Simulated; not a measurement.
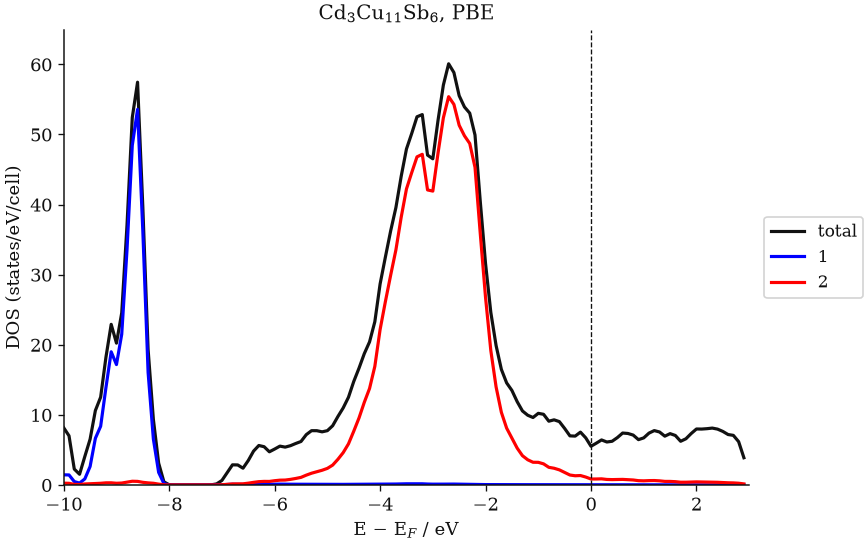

Density of states. Energies are counted from the Fermi level. The partial curves are projected on Löwdin-orthogonalised atomic shells.

Structure: Cd$_{3}$Cu$_{11}$Sb$_{6}$, space group P1 (No. 1), 20 atoms in the cell; a = 8.27 Å, b = 8.80 Å, c = 8.27 Å, α = 109.10°, β = 113.72°, γ = 117.76°.

Computed with an electronic-structure code: DFT PBE, scalar-relativistic, plane waves, PAW, no spin polarisation, 6×6×6 k mesh.

The numbered curves are projections. Which is which? The candidates: Cd 4d, Cu 3d.

1 is Cd 4d; 2 is Cu 3d.

Metal or insulator, and how many states lie at the Fermi level?

It is a metal. The density of states at the Fermi level is about 6.4 per eV and cell (mean within 0.25 eV), or 0.32 per atom.

The structure was built from a prototype or by substitution, so it need not be a known phase.

Timing: the PBE single point behind this (20 atoms in its input) took 4.8 min of wall time on 4 threads of Intel Xeon 6975P-C (Granite Rapids), with a peak memory of 5.7 GiB. The host was shared, so the time is rough. The program was a development build.
